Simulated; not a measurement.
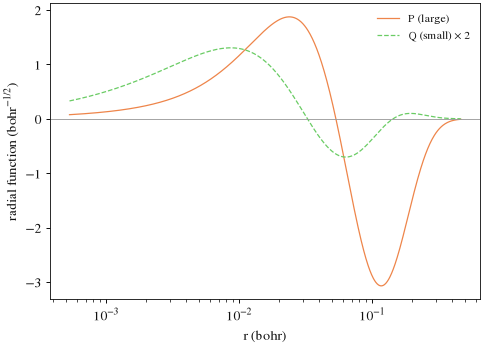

The americium ion Am⁷⁴⁺ in the configuration [Ar] 3d3 (open shells shared over both j by 2j + 1). Computed with the in-house radial solver: Dirac Kohn-Sham, PBE, spin-unpolarised, spherical densities, point nucleus.

The plot shows the large and small radial components of the 3p1/2 spinor.

Describe it and give its main numbers.

The spinor has κ = 1: the large component has l = 1 and 1 radial node (r = 0.0534 bohr), the small one has l = 0. The small component carries 1.2 % of the norm; ⟨r⟩ = 0.125 bohr and the eigenvalue is −11.08 keV.

The run behind this took 0.07 s of wall time on one thread of Arm Neoverse V2. The host was shared, so the time is rough.
